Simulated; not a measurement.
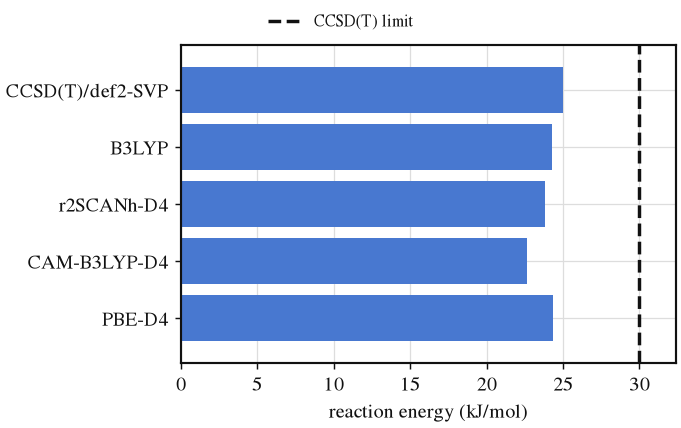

Electronic reaction energy of C₃H₆O (CC1CO1) + BH₃O (BO) → C₂H₅BO₂ (BOC1CO1) + CH₄ (C) (SMILES in brackets) at several levels (functionals in def2-TZVPP unless a basis is named), isolated molecules at PBE0-D4 triple-zeta geometries, minima by their frequencies, no zero-point or thermal terms. The line is frozen-core CCSD(T) at the basis limit (MP2 extrapolated from triple and quadruple zeta, plus CCSD(T) less MP2 in a smaller set). No dispersion term is added to B3LYP. The distance of CCSD(T)/def2-SVP to the limit includes basis error.

> What do zero-point energy and temperature add?

Zero-point change −5.2 kJ/mol; at 298.15 K and 1 bar the CCSD(T) limit plus thermal terms gives an enthalpy of reaction of 26.4 and a free energy of 32.6 kJ/mol (harmonic PBE0-D4 modes, ideal gas).

> Which level comes closest to the line (CCSD(T) limit), and which misses most?

Closest CCSD(T)/def2-SVP (25.0 kJ/mol), against 30.0 kJ/mol; farthest CAM-B3LYP-D4 (22.7 kJ/mol).

Caveats: one conformer of each flexible molecule.
